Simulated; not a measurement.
**CH₅NSi···HF: density, localisation and related maps**

Input file:

```
crystal:
  periodic: [false, false, false]
  atoms:
    - {symbol: Si, position_ang: [-0.684650, 0.691428, 0.120394]}
    - {symbol: F, position_ang: [1.810185, -0.945289, -1.517212]}
    - {symbol: N, position_ang: [0.048793, 0.896771, -1.286774]}
    - {symbol: H, position_ang: [1.177727, -0.207129, -1.537702]}
    - {symbol: H, position_ang: [-1.779086, 1.553648, 0.640543]}
    - {symbol: C, position_ang: [-0.174391, -0.696268, 1.211259]}
    - {symbol: H, position_ang: [-0.184973, 1.639014, -1.929708]}
    - {symbol: H, position_ang: [0.177453, -0.319574, 2.175501]}
    - {symbol: H, position_ang: [0.626858, -1.248983, 0.716225]}
    - {symbol: H, position_ang: [-1.017916, -1.363617, 1.407474]}
basis:
  gaussian: {orbitals: def2-TZVPP}
hamiltonian: {xc: pbe0, dispersion: d4}
output: {orbitals: {seedname: orbitals}}
```

Launched as:

```sh
dft run in.yaml --threads 4 --pin off --events-out ev --progress --plain --max-ram 9574MiB
```

The product side of a reaction path; geometry: PBE0-D4/def2-TZVP.

The calculation used RKS PBE0-D4/def2-TZVPP.

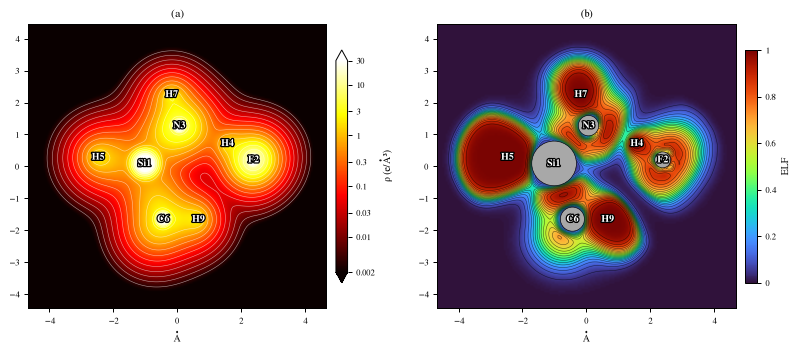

Figure 1. (a) total electron density; (b) electron localisation function on the plane of atoms N3, Si1 and H5. Grey discs cover the atomic cores in the ELF map.

> What does the map show?

Atoms in the plane: Si, F, N, H and C. N3···H4 (1.60 Å): the density falls to about 0.45 e/Å³ on the way; the ELF climbs to about 0.90 towards the hydrogen, as it does in any bond to H; a closed-shell contact with the geometry of a hydrogen bond. Si–N (1.60 Å): ρ at the midpoint is about 1.4 e/Å³; the ELF peaks at about 0.85 between the atoms (a short, strongly polar bond). C–Si (1.84 Å): ρ at the midpoint is about 1 e/Å³; the ELF peaks at about 0.95 between the atoms; localised, covalent bonding. F–H (0.97 Å): ρ at the midpoint is about 4.2 e/Å³; the ELF climbs to about 1 towards the hydrogen: a covalent bond by its length. N–H (1.01 Å): the density is about 2.9 e/Å³ at the midpoint; the ELF climbs to about 1 towards the hydrogen; an ordinary covalent bond to hydrogen. The ELF also peaks beside F2, away from the bonds: lone-pair regions.

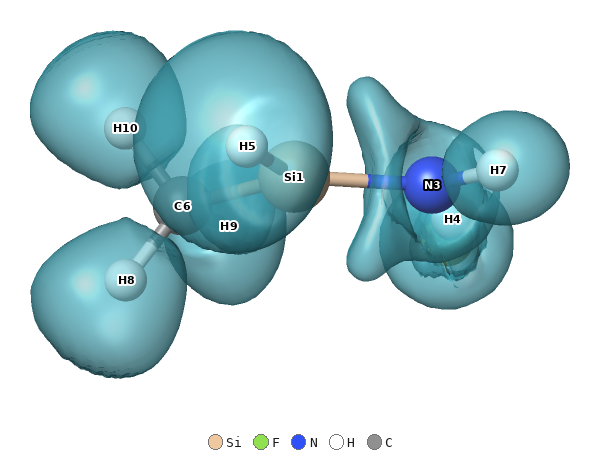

Figure 2. Isosurface of the electron localisation function at 0.8 (cyan), seen from one side. Only the valence region is drawn (cores and ρ < 0.01 e/Å³ removed).

> Where are the electrons localised?

The surface consists of one region between bonded C–Si atoms (shared pairs), four regions around hydrogen nuclei, one joined region spread over several atoms (F, H), in which their bonds and any lone pairs are merged and one joined region spread over several atoms (H, N, Si), in which their bonds and any lone pairs are merged.

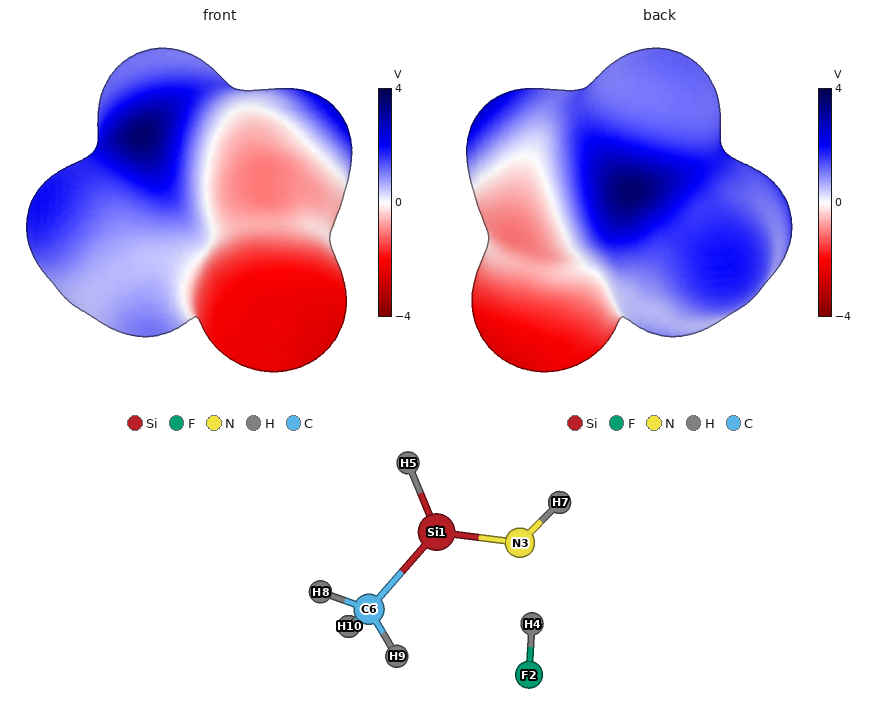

Figure 3. The electrostatic potential painted on the density surface at 0.004 e/bohr³, seen from the front and from behind; red is negative and blue positive. The bare structure is drawn below in the same view.

> Describe the electrostatic potential map.

The most negative region (about −2.4 V, or −55 kcal/mol for a unit charge) lies over F2, the most positive (about +3.6 V, or +83 kcal/mol for a unit charge) over Si1.

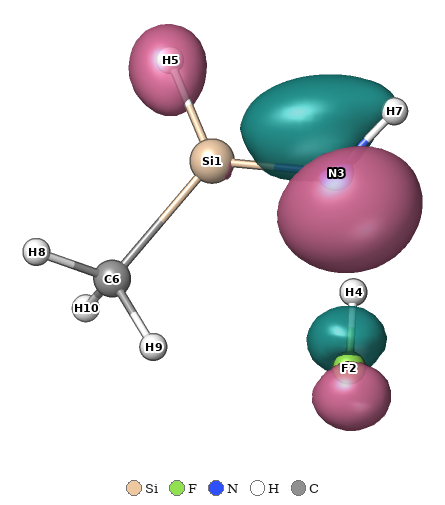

Figure 4. The HOMO−1 at ±0.2 Å⁻³ᐟ² (teal and pink are the two phases), seen at a tilt.

> What is the character of this orbital?

Its weight (Hirshfeld) is mainly on N3 (about 55 %), F2 (about 15 %), Si1 (about 15 %) and H5 (about 5 %). Its energy is −8.31 eV.

Timing: the PBE0-D4/def2-TZVPP run behind this (10 atoms in its input) took 2.9 s of wall time on 4 threads of Arm Neoverse V1. The host was shared, so the time is rough. The program was a development build.
